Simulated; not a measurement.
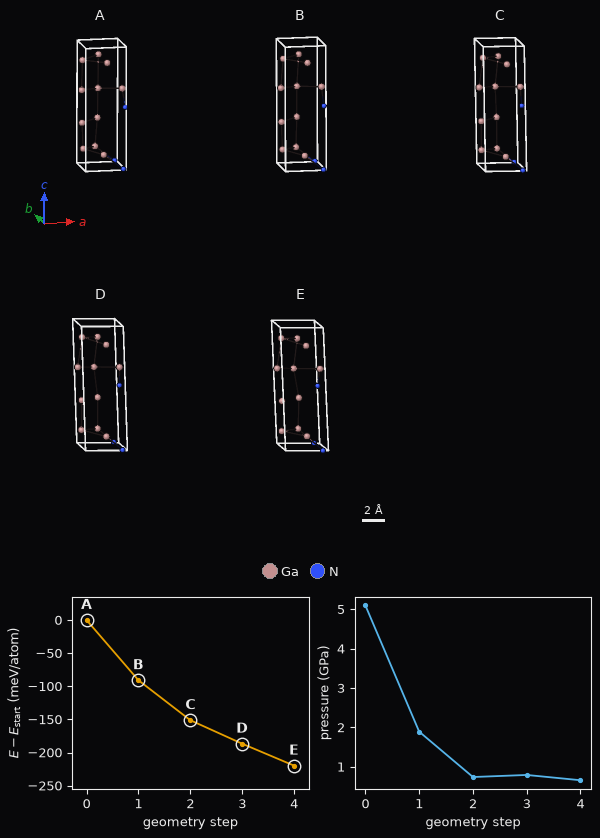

Frames of a relaxation of crystalline Ga4N (a generated structure, set up in P1) (coarse preliminary run), marked on the history of the run. Style: ball-and-stick. Shown: the cell of the calculation, slightly off an axis.

Theory: DFT PBE, scalar-relativistic, plane waves, PAW.

Input file:
```yaml
crystal:
  lattice:
    - [3.7906091825, 0.0390624186, -0.0165799212]
    - [0.0390624186, 3.8008613484, -0.0244760885]
    - [-0.0518780894, -0.0765849664, 11.4775658593]
  atoms:
    - { symbol: Ga, position: [0.4495441191, 0.0076210823, 0.1292502632] }
    - { symbol: Ga, position: [0.5038389333, -0.0576237117, 0.6053340714] }
    - { symbol: Ga, position: [0.0348752383, 0.5735640124, 0.3558417788] }
    - { symbol: Ga, position: [0.0318496972, 0.5369950535, 0.8688867735] }
    - { symbol: Ga, position: [0.4953323597, -0.0488449035, 0.3654362941] }
    - { symbol: Ga, position: [0.5261235532, -0.005259235, 0.8771301075] }
    - { symbol: Ga, position: [0.0490898893, 0.5068237599, 0.1498534164] }
    - { symbol: Ga, position: [-0.0013635383, 0.4645270146, 0.6305603339] }
    - { symbol: "N", position: [-0.0663507293, 0.0014964742, 0.0086282288] }
    - { symbol: "N", position: [-0.0229395224, 0.0207004532, 0.5090787324] }
basis:
  ecutwfc: 420
kpoints:
  mp_grid: { grid: [6, 6, 2] }
hamiltonian:
  xc: pbe
scf:
  occupations: { method: gaussian, width: 0.2 }
  lower_state_search: "off"
output:
  forces: true
  stress: true
  eigenvalues: true
relax:
  adjacent_minimum: "off"
  f_tol: 0.025
  max_steps: 60
  cell: { stress_tol: 0.25 }
```

Command:
```bash
dft run input.yaml --threads 1 --pin off --max-ram 2048MiB --backend cpu --events-out ev --progress --plain --runs-dir out
```

Q: Describe the path.

A: The run was cut off at its time limit before the relaxation converged, so the last structure is only a point on the way. The largest move relative to the cell is that of N10, 0.71 Å roughly along −a. Largest moves by element: N 0.71 Å, Ga 0.51 Å. The volume changes by +3.6 %, with a 3.791 → 4.016 Å (+5.9 %), b 3.801 → 3.709 Å (−2.4 %), c 11.478 → 11.588 Å (+1.0 %), α 90.8° → 93.3°, β 90.5° → 96.1°, γ 88.8° → 89.6°. Near-neighbour distances that change, for instance: Ga3–Ga5 2.284 → 2.782 Å, Ga3–Ga5 (another image) 3.163 → 2.706 Å, Ga5–N10 2.465 → 2.026 Å, Ga3–Ga7 2.376 → 2.795 Å. Bond angles that change, for instance: Ga4–Ga6–N9 123.6° → 92.7°, Ga6–Ga4–N9 66.0° → 90.3°, Ga1–N9–Ga6 81.4° → 102.8°. The space group stays P1 (No. 1). Over 4 geometry steps the energy falls by 220 meV per atom. Largest force component: 2 eV/Å at the start, 0.29 eV/Å at the end. The pressure goes from 5.10 to 0.66 GPa. The run took 6.6 min on 1 thread of Arm Neoverse V1, on a shared host, peak memory 0.58 GiB. From step 0 to 1: Ga6 moves most (0.18 Å), volume +1.0 %, energy −90.9 meV per atom. From step 1 to 2: Ga6 moves most (0.20 Å), volume +0.3 %, energy −60.3 meV per atom. From step 2 to 3: N10 moves most (0.20 Å), volume +0.7 %, energy −35.5 meV per atom. From step 3 to 4: N10 moves most (0.21 Å), volume +1.6 %, energy −33.1 meV per atom.
